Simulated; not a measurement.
The Pu¹⁰⁺ ion in the configuration [Xe] 4f14 5d10 5f1 6s2 6p3 (high spin). Theory: non-relativistic Kohn-Sham, PBE, spin-polarised, spherical densities, point nucleus (computed with the in-house radial solver).

```
Z 94
configuration [Hg] 5f1 6p3
relativity non-relativistic
functional pbe,pbe
spin polarised
nucleus point
```

Wanted: the radial spin density.

The curve integrates to 4 unpaired electrons, held by 5f (+1) and 6p (+3). Its largest value, 3.60 electrons/bohr, lies near r = 1.4 bohr. Regions of the opposite sign are negligible. At the nucleus the spin density is −2.56 bohr⁻³.

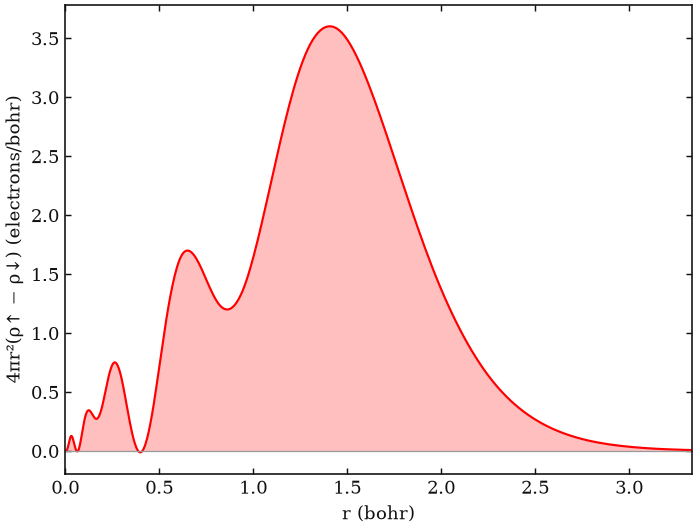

Cost: the run behind this needed 0.25 s of wall time on one thread (processor not recorded).
